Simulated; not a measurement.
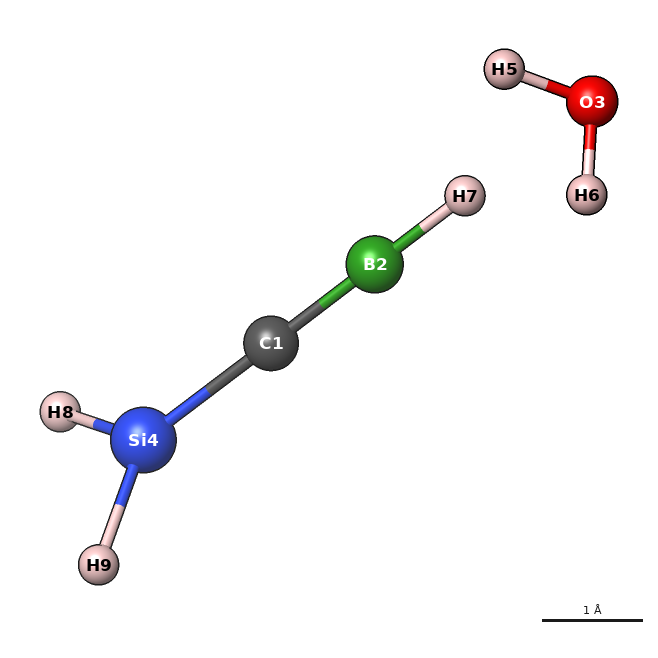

Atoms carry their numbers in the input. The computed structure is the end point of a PBE-D4/def2-SVP optimisation. No frequency run is at hand to confirm it as a minimum.

Give these bond angles: B2–C1–Si4, C1–B2–H7, C1–Si4–H8, C1–Si4–H9.

```json
{"angle": "B2–C1–Si4", "degrees": "178.5"}
{"angle": "C1–B2–H7", "degrees": "179.4"}
{"angle": "C1–Si4–H8", "degrees": "124.5"}
{"angle": "C1–Si4–H9", "degrees": "124.5"}
```

Time and hardware: the run behind this (9 atoms in its input) took 46 s of wall time on 2 threads of Arm Neoverse V1. The host was shared, and the program was a development build.
